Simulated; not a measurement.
# What a change does: single-point calculation on SnH₂ClO₂F

System: SnH₂ClO₂F, SMILES [OH][Sn]([OH])([F])[Cl].
Method of run 1: RKS PBE0-D4/def2-TZVPP.

The geometry comes from this level: PBE0-D4/def2-TZVP. Text and figures count atoms from 1; the logs count them from 0 in places.

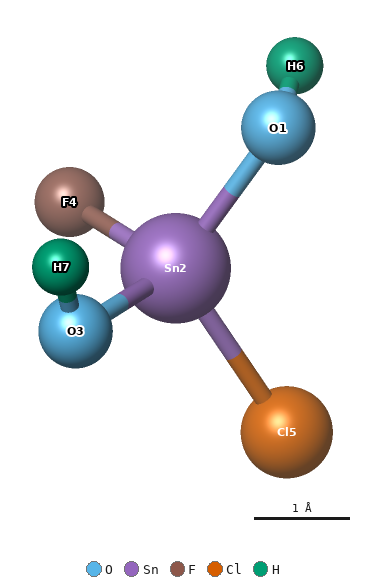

The structure as given in the input (ball-and-stick view, seen at a tilt; atoms are numbered from 1 in the order of the input). Sticks mark near contacts.

### The input, run 1
```yaml
crystal:
  periodic: [false, false, false]
  atoms:
    - {symbol: O, position_ang: [-1.202677, 0.265379, 1.070612]}
    - {symbol: Sn, position_ang: [0.105744, 0.137051, -0.348133]}
    - {symbol: O, position_ang: [1.749692, -0.555435, 0.380079]}
    - {symbol: F, position_ang: [-0.622708, -1.059628, -1.637026]}
    - {symbol: Cl, position_ang: [0.535284, 2.091059, -1.441585]}
    - {symbol: H, position_ang: [-2.105267, 0.140822, 0.762042]}
    - {symbol: H, position_ang: [1.601332, -1.087250, 1.168311]}
basis:
  gaussian: {orbitals: def2-TZVPP}
hamiltonian: {xc: pbe0, dispersion: d4}
output: {orbitals: {seedname: orbitals}}
```

Hardware: 4 CPU threads, shared host.

### Output (run 1)
```
Functional definition: PBE0
  parameter a = 0.25
  parameter kappa = 0.804
  parameter beta = 0.06672455060314922
  exchange = (1 - a)*pbe_x(kappa = kappa, mu = beta*pi^2/3) + a*exact_x
  correlation = pbe_c(beta = beta)
1362 factors; their error is unknown
mean field evaluation 1: about -25182.3190 eV, gradient 8.4e1 eV
mean field evaluation 2: about -25154.7594 eV, gradient 1.5e2 eV
mean field evaluation 4: about -25193.2194 eV, gradient 8.7e0 eV
mean field evaluation 8: about -25193.3297 eV, gradient 1.9e-1 eV
mean field evaluation 16: about -25193.4530 eV, gradient 2.9e-4 eV
mean field -25193.45302851 eV, -925.8423220620 hartree, gradient 3.9e-5 eV, S^2 0.000000; 0 other end points of the search recorded, 0 dependent functions left out
reference -25193.45306378 eV, -925.8423233582 hartree; 33, 33 occupied and 180, 180 virtual orbitals, 1362 factors
Total energy: -25193.59690851 eV, -925.8476095542 hartree
```

For run 2 the input was changed thus:
```diff
-  gaussian: {orbitals: def2-TZVPP}
+  gaussian: {orbitals: "def2-QZVPP.json"}
```

What does this change do to the results?

The total energy of run 2 is 20.0 kcal/mol lower, which measures the change of settings and not a stability. The LUMO goes from −2.41 to −2.47 eV. The basis functions go from 213 to 383.

### Output (run 2)
```
Functional definition: PBE0
  parameter a = 0.25
  parameter kappa = 0.804
  parameter beta = 0.06672455060314922
  exchange = (1 - a)*pbe_x(kappa = kappa, mu = beta*pi^2/3) + a*exact_x
  correlation = pbe_c(beta = beta)
1498 factors; their error is unknown
mean field evaluation 1: about -25182.8739 eV, gradient 8.5e1 eV
mean field evaluation 2: about -25153.1857 eV, gradient 1.5e2 eV
mean field evaluation 4: about -25194.1111 eV, gradient 9.5e0 eV
mean field evaluation 8: about -25194.2383 eV, gradient 4.0e-1 eV
mean field evaluation 16: about -25194.3191 eV, gradient 1.1e-4 eV
mean field -25194.31907610 eV, -925.8741487239 hartree, gradient 4.4e-5 eV, S^2 0.000000; 0 other end points of the search recorded, 0 dependent functions left out
reference -25194.31911232 eV, -925.8741500551 hartree; 33, 33 occupied and 350, 350 virtual orbitals, 1498 factors
Total energy: -25194.46295705 eV, -925.8794362512 hartree
```

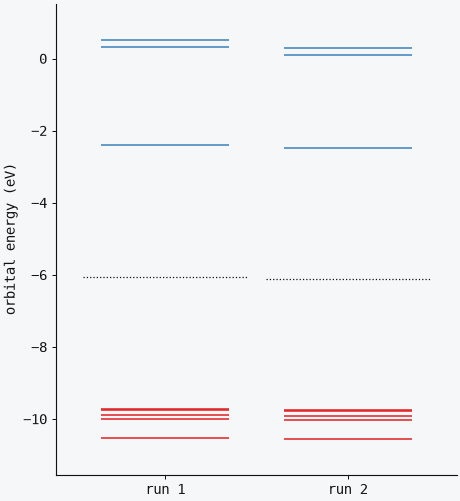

The five highest filled and three lowest empty orbital energies of the two runs; the dotted lines part filled from empty levels. The HOMO–LUMO gap is 7.31 eV in run 1 and 7.28 eV in run 2.

### The two runs side by side

| quantity | run 1 | run 2 |
| --- | --- | --- |
| outcome | converged | converged |
| total energy (hartree) | −925.847610 | −925.879436 |
| HOMO (eV) | −9.72 | −9.75 |
| LUMO (eV) | −2.41 | −2.47 |
| basis functions | 213 | 383 |
| wall time (shared host) | 3.2 s | 6.5 s |
